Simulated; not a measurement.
For Fm in [Rn] 5f12 7s2, the spin moment of the 5f shell is fixed at a series of values. Theory: scalar-relativistic Kohn-Sham, PBE, spin-polarised, spherical densities, finite nucleus (computed with the in-house radial solver). Wanted, and plotted below: the energy and the exchange splitting.

The energy falls with the moment, to −0.569 eV at M = 2 μB, the largest moment run, in line with Hund's first rule (at fractional spins the functional's fractional-spin error adds to the fall). A fit E = −I M²/4 gives an exchange integral I of about 0.57 eV, and the exchange splitting grows nearly in proportion to M, to 1.14 eV (0.57 eV per μB).

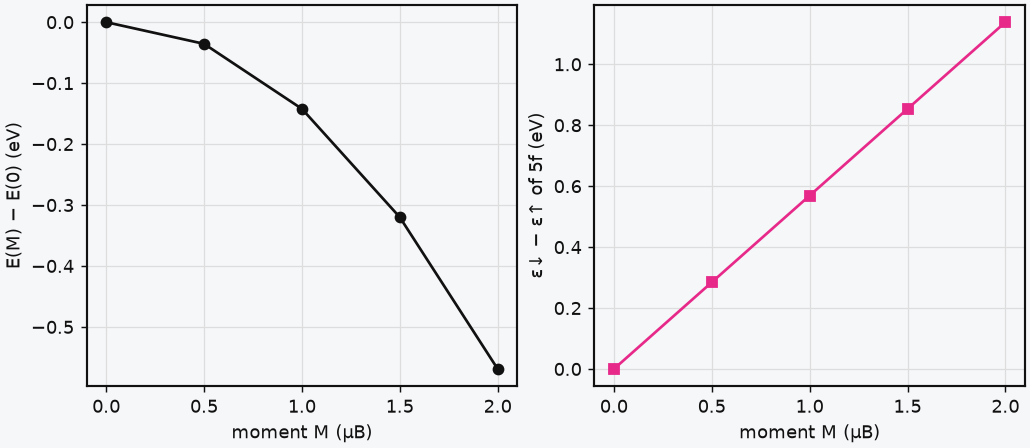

Timing: 5 timed runs behind this took 0.35 s of wall time each, on one thread (processor not recorded).
